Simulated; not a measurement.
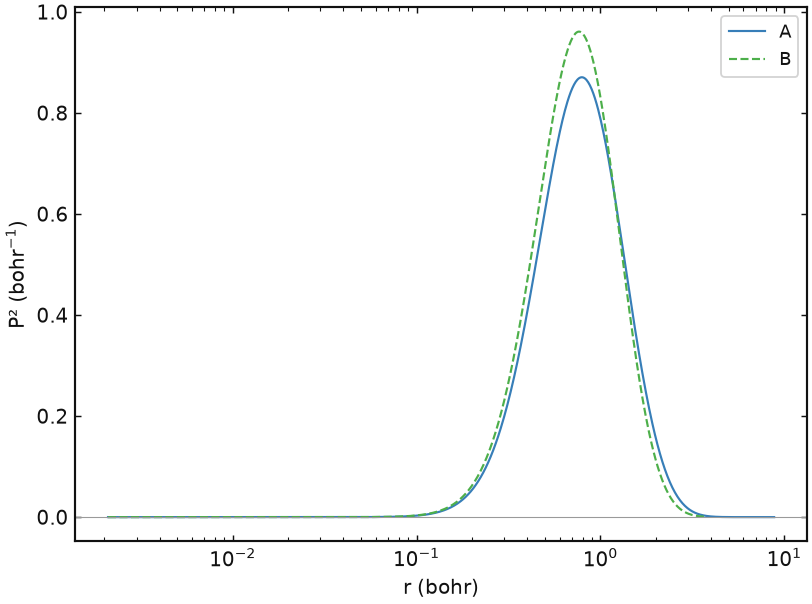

Two charge states of chromium were computed: Cr³⁺ in [Ar] 3d3 (open shells shared over both j by 2j + 1); Cr⁴⁺ in [Ar] 3d2 (open shells shared over both j by 2j + 1). Computed with the in-house radial solver: Dirac Kohn-Sham, PBE, spin-unpolarised, spherical densities, point nucleus. The speed of light is set to 171.295 atomic units.

The plot shows P² of the 3d5/2 orbital in both runs (large components where relativistic).

**Which curve belongs to which run?**

A is Cr³⁺ in [Ar] 3d3 (open shells shared over both j by 2j + 1) (⟨r⟩ = 1.11 bohr, eigenvalue −39.2 eV); B is Cr⁴⁺ in [Ar] 3d2 (open shells shared over both j by 2j + 1) (⟨r⟩ = 1.02 bohr, eigenvalue −58.1 eV). Fewer electrons screen less, so the orbital shrinks.

Time and hardware: of two timed runs behind this, the shorter needed 0.08 s of wall time and the longer 0.1 s, on one thread (processor not recorded).
